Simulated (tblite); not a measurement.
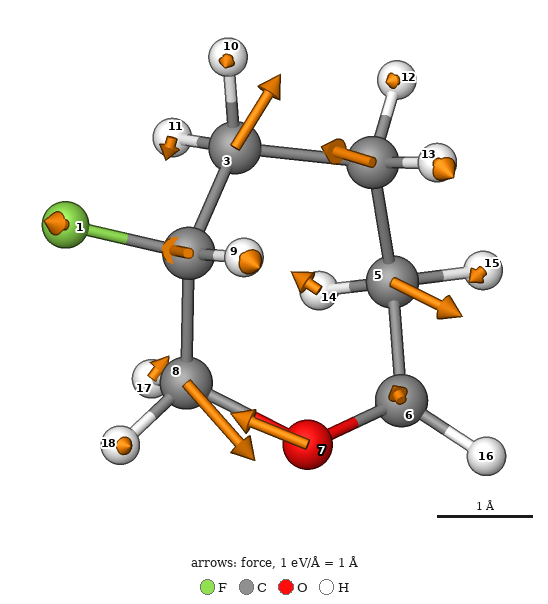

Starting geometry of C6H10FO (multiplicity 2) with the computed forces as orange arrows. Style: ball-and-stick. Shown at a tilt.

All numbers below come from GFN2-xTB geometry optimisation, gas phase (tblite 0.8.0). 

What follows when this structure is relaxed?

Answer. It isn't relaxed: the largest force vector, on a C atom, is 1.11 eV/Å. The final displacements have little in common with the starting forces (cosine between the two patterns 0.21). The largest move after the best rigid fit is that of an H atom, 0.23 Å. Largest moves by element: H 0.23 Å, O 0.11 Å, F 0.11 Å, C 0.04 Å. Near-neighbour distances that change, for instance: C–O 1.436 → 1.400 Å, C–H 1.084 → 1.098 Å, C–C 1.490 → 1.480 Å, C–C 1.514 → 1.524 Å. Among the angles between lasting bonds that change: C–C–H 111.4° → 107.7°, C–C–H 113.2° → 110.1°, H–C–H 105.9° → 108.6°. Over 54 geometry steps the energy falls by 0.087 eV. Cost: 0.24 s on 1 thread of Arm Neoverse V2 (shared host).
